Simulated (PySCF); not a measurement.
**C5H10O3Si (SMILES COC(OC)[SiH2]C=C=O): density, localisation and related maps**

The calculation's input:

```
{"job": {"kind": "nmr", "xc": "PBE0", "basis": "pcSseg-1"}, "charge": 0, "multiplicity": 1}
C      0.778231    -1.256658     1.114993
O      0.073001    -0.038158     1.164135
C      0.004962     0.652073    -0.060555
O      1.268572     1.043373    -0.535907
C      1.908912     2.027407     0.249521
Si    -0.770263    -0.288880    -1.543371
C     -2.309589    -1.181775    -0.937904
C     -2.679651    -1.203816     0.299925
O     -2.983656    -1.205161     1.419273
H      0.866306    -1.596263     2.145171
H      0.234337    -2.005962     0.527827
H      1.774275    -1.119454     0.683402
H     -0.591163     1.543681     0.192247
H      2.885231     2.197988    -0.200070
H      1.329928     2.958322     0.245887
H      2.028618     1.688987     1.282872
H      0.196514    -1.235242    -2.109290
H     -1.120153     0.716416    -2.552925
H     -2.904215    -1.687629    -1.674813
```

Run with:

```sh
OMP_NUM_THREADS=1 python probes_run.py task.json out
```

Geometry: GFN2-xTB.

These are results of PySCF, PBE0/pcSseg-1, SCF density, gas phase, non-relativistic, not measurements.

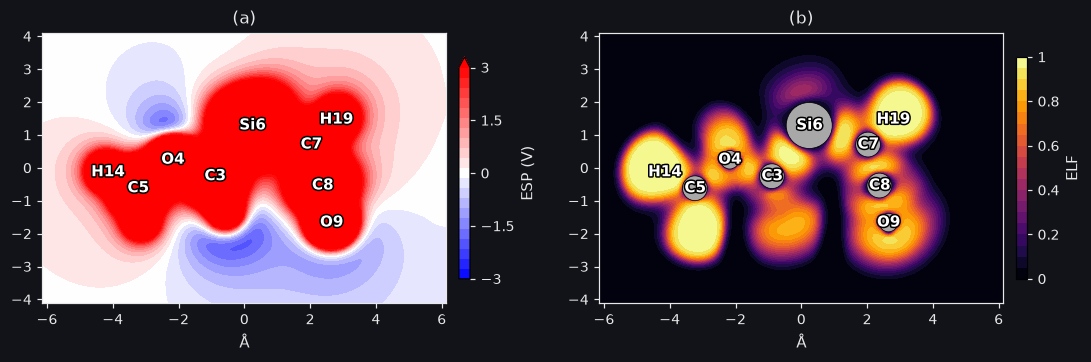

Figure 1. (a) molecular electrostatic potential; (b) electron localisation function on the plane of atoms Si6, C7 and C8. Grey discs cover the atomic cores in the ELF map.

Question: What do the fields say about this system?

Answer: The section cuts through C, O, Si and H sites. C–O (1.16 Å): the ELF peaks at about 0.85 between the atoms (a short, multiple covalent bond). C–C (1.29 Å): the ELF peaks at about 0.90 between the atoms: a short, multiple covalent bond. C–Si (1.88 Å): the ELF peaks at about 0.95 between the atoms; a covalent bond. C–H (1.07 Å): the ELF climbs to about 1 towards the hydrogen, as it does in any bond to H; a covalent bond by its length. The ELF also peaks beside O9, O2 and O4, away from the bonds: lone-pair regions. In this plane, outside the dense part of the molecule, the potential is most negative (−1.9 V) near O2, which lies off the plane.

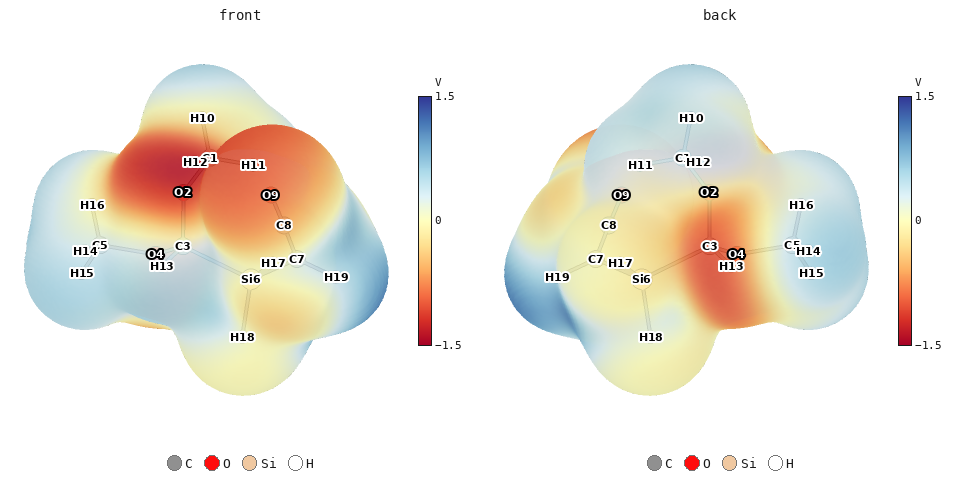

Figure 2. The electrostatic potential painted on the density surface at 0.001 e/bohr³, seen from the front and from behind; red is negative and blue positive.

Question: Which sites attract a positive test charge, and which a negative one?

Answer: A positive charge is drawn to the negative regions and a negative charge to the positive ones. The most negative region (about −1.3 V) lies over O2, the most positive (about +1.1 V) over Si6 and H19. O2 is a likely acceptor of a hydrogen bond.

Question: What dipole moment does the calculation give?

Answer: Its dipole moment is 1.38 D.

The PBE0/pcSseg-1 NMR shielding run behind this (19 atoms in its input) needed 85 s on one thread of Arm Neoverse N1, with a peak memory of 0.95 GiB. The host was shared with other jobs, which can slow a run.
